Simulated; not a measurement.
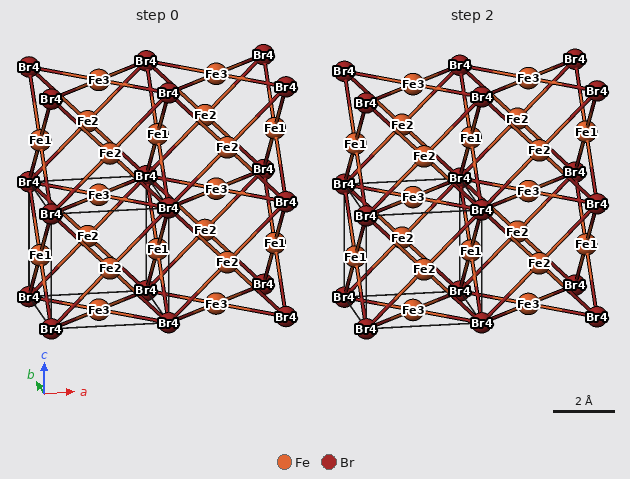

The structure of a crystal of Fe3Br (built on the Cu3Au (L1_2)_221 type) (coarse preliminary run) before (left) and after (right) a relaxation, at one scale.

Style: ball-and-stick. Shown: the cell of the calculation, repeated 2 × 1 × 2 with one cell outlined, slightly off an axis.

Case: Cu3Au (L1_2) type (Pm-3m, No. 221).

The calculation used DFT PBE, scalar-relativistic, plane waves, PAW. Set-up: plane-wave cutoff 420 eV; k-point mesh 4 × 4 × 4; occupations gaussian; smearing width 0.1 eV; collinear spin; cell and atoms relaxed; force threshold 0.04 eV/Å; at most 70 steps.

Question: Summarise the run.

Answer: The atoms keep their places relative to the cell (all moves are under 0.005 Å). The drawn cell changes as follows: a = b = c 3.934 → 3.868 Å (−1.7 %); the volume changes by −5.0 %. Among the contacts that change: Fe1–Br4 2.782 → 2.735 Å. The space group stays Pm-3m (No. 221). Over 1 accepted move (2 points after the start) the energy falls by 49.1 meV per cell of the calculation. All forces vanish by symmetry, so only the cell relaxes. The pressure goes from −4.52 to −0.32 GPa. At 1 point the geometry stayed and the basis and grid were re-selected for the new cell (energy shift of 1.2 meV per cell of the calculation at most each time).

Limits of the set-up: the k-point mesh may be coarse for a cell with partly filled bands.

The PBE cell relaxation behind this (4 atoms in its input) took 12 s of wall time on one thread of Arm Neoverse V2, with a peak memory of 0.32 GiB. Launch command: `dft run input.yaml --threads 1 --pin off --max-ram 2560MiB --backend cpu --events-out ev --progress --plain --runs-dir out`. The host was shared, and the program was a development build.
